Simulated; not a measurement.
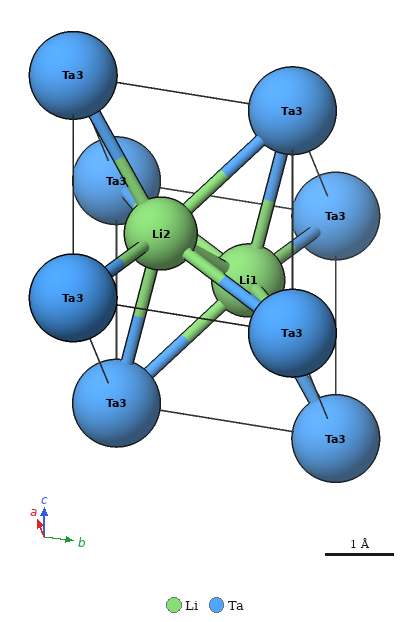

Figure 1. The structure (ball-and-stick view of the cell of the calculation, seen at an oblique angle; atoms are numbered from 1 in the order of the input). Near neighbours in the crystal (not all of them lie inside the picture): Li has 3 Li at 1.99 Å and 6 Ta at 2.73 Å; Ta has 12 Li at 2.73 Å.

**Single-point calculation, with input and output: Li₂Ta**

Li₂Ta (P6/mmm, 3 atoms in the cell), computed with DFT PBE, scalar-relativistic, plane waves, PAW, no spin polarisation.

The structure was built on a prototype by a generator; it need not be a known phase. It belongs to a series of runs on one base structure; here: AlB2 type (P6/mmm, No. 191). Figures and captions count atoms from 1; the log counts them from 0 in places.

The input:
```yaml
crystal:
  lattice:
    - [3.4489948828, 0.0, 0.0]
    - [-1.7244974414, 2.986917186, 0.0]
    - [0.0, 0.0, 3.7239977971]
  atoms:
    - { symbol: Li, position: [0.3333333333, 0.6666666667, 0.5] }
    - { symbol: Li, position: [0.6666666667, 0.3333333333, 0.5] }
    - { symbol: Ta, position: [0.0, 0.0, 0.0] }
basis:
  ecutwfc: 420
kpoints:
  mp_grid: { grid: [6, 6, 6] }
hamiltonian:
  xc: pbe
scf:
  occupations: { method: gaussian, width: 0.1 }
  lower_state_search: "off"
output:
  forces: true
  stress: true
  eigenvalues: true
```

Run as:
```bash
dft run input.yaml --threads 1 --pin off --max-ram 2560MiB --backend cpu --events-out ev --progress --plain --runs-dir out
```

Log:
```
Engine: dft, aarch64-unknown-linux-gnu
Pseudopotentials: kind: paw
Pseudopotential: Li, paw, valence charge 3, recommended cutoff 420 eV (normal), Li.paw
Pseudopotential: Ta, paw, valence charge 13, recommended cutoff 420 eV (normal), Ta.paw
Functional definition: PBE
  parameter kappa = 0.804
  parameter beta = 0.06672455060314922
  exchange = pbe_x(kappa = kappa, mu = beta*pi^2/3)
  correlation = pbe_c(beta = beta)
Crystal: 3 atoms, lattice volume = 38.364 Å³
Basis set: ecut = 420 eV, 757 PW (Γ), exchange–correlation on 48×48×50 points (8 copies of the dense FFT grid, shifted against one another)
Bands: 14, of which v1, the nominal top of the filled ones, is band 10 counted from 1 (9 counted from 0)
Symmetry: 24 space group operations
Space group: P6/mmm (ITA 191), of the structure as read, at distance tolerance 3.4e-5 Å
k-points: 28 of 216
Non-local potential: Li, projectors of the file, l = 0: 3, l = 1: 2, l = 2: 1
Non-local potential: Ta, projectors of the file, l = 0: 3, l = 1: 2, l = 2: 2, l = 3: 1
PAW form: soft (Blöchl's): semilocal exchange-correlation on the pseudo side does not see the compensation charge
PAW one-centre angular grid: Li, 110 points (default); XC on 64 Gauss nodes
PAW one-centre angular grid: Ta, 590 points (default); XC on 64 Gauss nodes
Initial density: superposition of atomic densities (neutral atoms: chi_scale 0, normalization atom), corrected by the library's trained network
Initial wavefunctions: pseudopotential atomic-orbital guess
Functional: x = pbe(κ = 0.804, μ = 0.2195149727645171), c = pbe(β = 0.06672455060314922)
SCF iter   1: F=—  HF=-10338.272727 eV  |F-HF|=—  |Δ(HF+E_count)|=         —  Δρ=7.40e-3  dr2=3.98e-2  ethr=1.77e-3  ⟨swp⟩=5.1  Hψ=1962  notcnv=0
preconditioner: auto → none  [metal: Δε(μ)=0.064 eV  Ē_g=4.657 eV  σ=0.100 eV  W_gap=0.32  n_scr=8 (ndim 8)  ℏωp=15.9 eV  f_vac=0.000  D(μ)=3.51/eV (n_scr^D=52)  sad-step TF]
SCF iter   2: F=—  HF=-10338.264898 eV  |F-HF|=—  |Δ(HF+E_count)|=   7.83e-3  Δρ=4.06e-3  dr2=1.13e-2  ethr=2.10e-4  ⟨swp⟩=1.0  Hψ=616  notcnv=0
SCF iter   3: F=—  HF=-10338.262125 eV  |F-HF|=—  |Δ(HF+E_count)|=   2.77e-3  Δρ=5.88e-4  dr2=1.29e-4  ethr=5.93e-5  ⟨swp⟩=2.0  Hψ=472  notcnv=0
SCF iter   4: F=—  HF=-10338.262123 eV  |F-HF|=—  |Δ(HF+E_count)|=   1.43e-6  Δρ=2.25e-4  dr2=3.58e-5  ethr=6.81e-7  ⟨swp⟩=2.5  Hψ=560  notcnv=0
SCF iter   5: F=—  HF=-10338.262113 eV  |F-HF|=—  |Δ(HF+E_count)|=   9.87e-6  Δρ=4.68e-5  dr2=8.83e-7  ethr=1.88e-7  ⟨swp⟩=2.0  Hψ=477  notcnv=0
SCF iter   6: F=-10338.262113 eV  HF=-10338.262113 eV  |F-HF|=1.29e-9  |Δ(HF+E_count)|=   4.74e-8  Δρ=4.50e-6  dr2=4.55e-9  ethr=5.26e-10  ⟨swp⟩=6.2  Hψ=1829  notcnv=0
SCF 1 converged in 6 iterations: F = -10338.262113 eV  dr2 = 4.55e-9
  greatest PAW one-centre occupation: 1.000 electrons in one spin orbital (limit 2), on the Li atom at site 1 (counted from 0), in its partial waves of l = 0
```

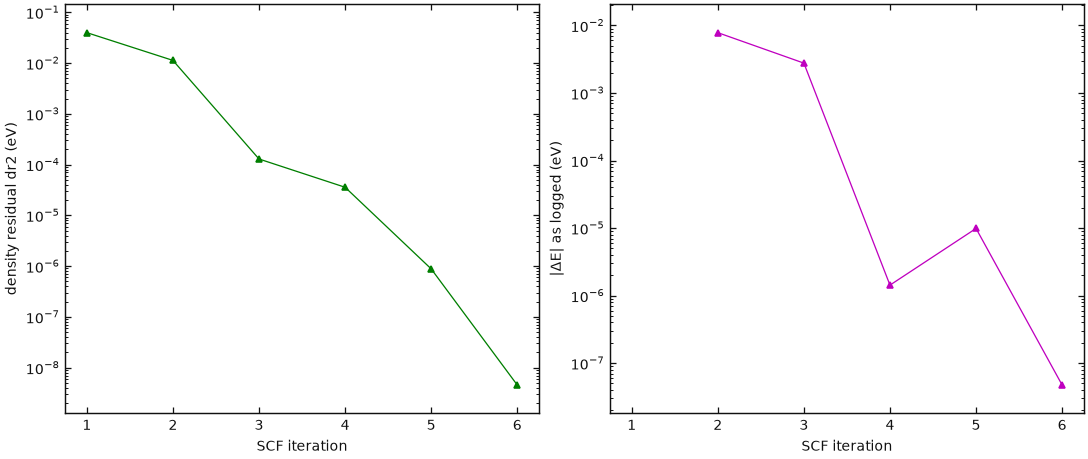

Figure 2. Convergence of the self-consistent field: density residual dr2 and size of the energy change against the SCF iteration. The residual falls at every step.

```
SCF converged after 6 iterations
Free energy (F): -10338.262113 eV
Harris-Foulkes:  -10338.262113 eV  (|F-HF|=1.29e-9)
Internal energy: -10338.243872 eV  (E = F + TS)
E sigma→0 (E₀):  -10338.252992 eV
Entropy (-TS):   -0.018242 eV (-6.081 meV/atom)
Fermi energy:    10.545911 eV
--- Per-component energies (eV) ---
  E_band       = -329.084885
  E_kinetic    = 412.602941
  E_local      = -937.865224  (includes V_loc(G=0)·N_el)
  E_nonlocal   = -51.697900
  E_hartree    = 308.081348
  E_xc         = -239.711306
  E_vxc        = -231.442803  (∫ρ·V_xc dr)
  E_paw        = -8438.064501  (= ΣΔE_a)
  E_vpaw       = -136.845243  (= ΣTr[D̂ρ^β])
  E_aug_tail   = 0.000219  (compensation charges beyond the density's cutoff)
  E_ewald      = -1391.589450
  E_smearing   = -0.018242  (= −TS)
  E_closure    = 0.000000  (closes the sum)
  Σ components = -10338.262113   (vs F -10338.262113, Δ=0.00e0)
--- Forces (eV/Å), atoms counted from 1 ---
  atom   1  Li     0.00000000     0.00000000    -0.00000000
  atom   2  Li     0.00000000    -0.00000000     0.00000000
  atom   3  Ta    -0.00000000    -0.00000000     0.00000000
  max |Σ_I F_I| component: 9.25e-18 eV/Å
--- Stress (GPa, compression-positive) ---
        8.562639      -0.000000       0.000000
        0.000000       8.562639       0.000000
        0.000000       0.000000      23.089114
  P = ⅓ Tr σ = 13.4048 GPa (134.048 kbar)
--- Band table (eV; the first three rows and the last of 28) ---
  k-point 0: bands = ["-57.0198", "-34.7075", "-34.1753", "-23.4966", "-23.3753", "-23.3753", "4.8458", "9.3978", "10.9475", "10.9475", "13.1587", "13.2592", "13.2592", "19.5923"]
  k-point 1: bands = ["-57.0195", "-34.7082", "-34.1752", "-23.5077", "-23.3743", "-23.3743", "5.0335", "9.3620", "11.0805", "11.0805", "12.8541", "12.8541", "13.1967", "19.4221"]
  k-point 2: bands = ["-57.0189", "-34.7095", "-34.1750", "-23.5296", "-23.3721", "-23.3721", "5.4057", "9.3903", "11.3816", "11.3816", "12.2234", "12.2234", "13.1748", "18.1964"]
  k-point 27: bands = ["-57.0101", "-34.4405", "-34.4405", "-23.5256", "-23.4941", "-23.4941", "9.3106", "9.3106", "9.9525", "9.9525", "10.7138", "13.7699", "14.3673", "17.1082"]
```

Summary:

| quantity | value |
| --- | --- |
| outcome | converged |
| space group (tolerance 0.01 Å) | P6/mmm (191) |
| electrons treated | 19 |
| free energy | −10338.2621 eV |
| Fermi energy | 10.546 eV |
| gap on the k-point mesh | none (metallic) |
| pressure | 13.40 GPa |
| largest force (length of the vector) | under 0.001 eV/Å |
| hardware | 1 thread of Arm Neoverse V2, 24 GiB of memory available, shared host |
| wall time | 0.82 s |
| peak memory | 0.28 GiB |

Spin–orbit coupling is left out, which matters for Ta.
